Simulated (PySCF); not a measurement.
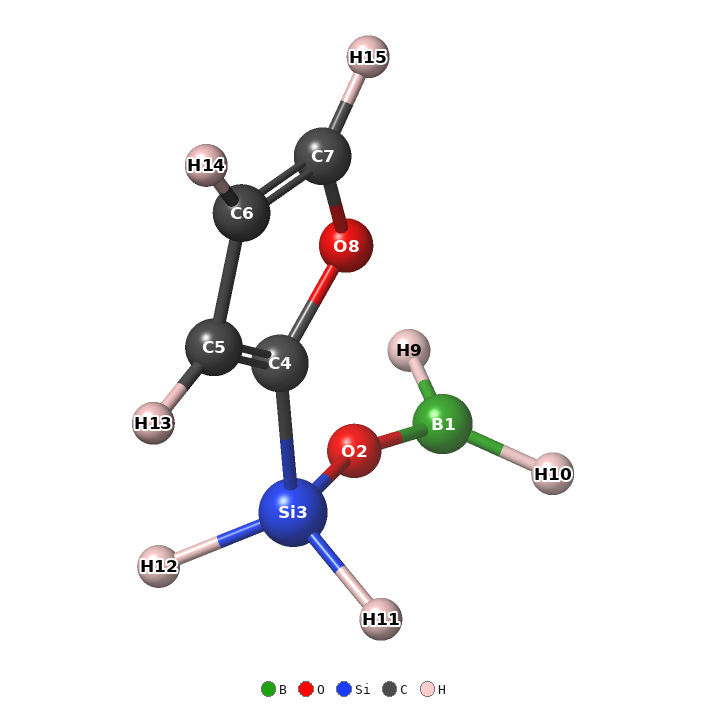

The computed structure is the end point of a GFN2-xTB optimisation. No frequency run is at hand to confirm it as a minimum. Method: B3LYP/pcJ-1 indirect spin-spin coupling, non-relativistic, gas phase (PySCF 2.14.0). Isotopes: 11B, 13C, 1H, 17O, 29Si.

Give the spin–spin coupling constants of these pairs, with the number of bonds between them: B1/H10, O2/Si3, Si3/H11, Si3/H12, B1/Si3, B1/C4, B1/H12, Si3/C6.

```csv
pair,bonds apart,J (Hz)
"B1, H10",1,140.9
"O2, Si3",1,−5.1
"Si3, H11",1,−239.4
"Si3, H12",1,−250.9
"B1, Si3",2,−4.1
"B1, C4",3,0.6
"B1, H12",3,2.0
"Si3, C6",3,−5.1
```

The geometry is semi-empirical. Around B, Si such bond lengths and angles can be off by a tenth of an ångström or more and by several degrees, and values that hang on the shape move with them.

Run time: the B3LYP/pcJ-1 indirect spin-spin coupling run behind this (15 atoms in its input) took 2.8 min of wall time on one thread of Arm Neoverse N1, with a peak memory of 1.2 GiB. The host was shared with other jobs.
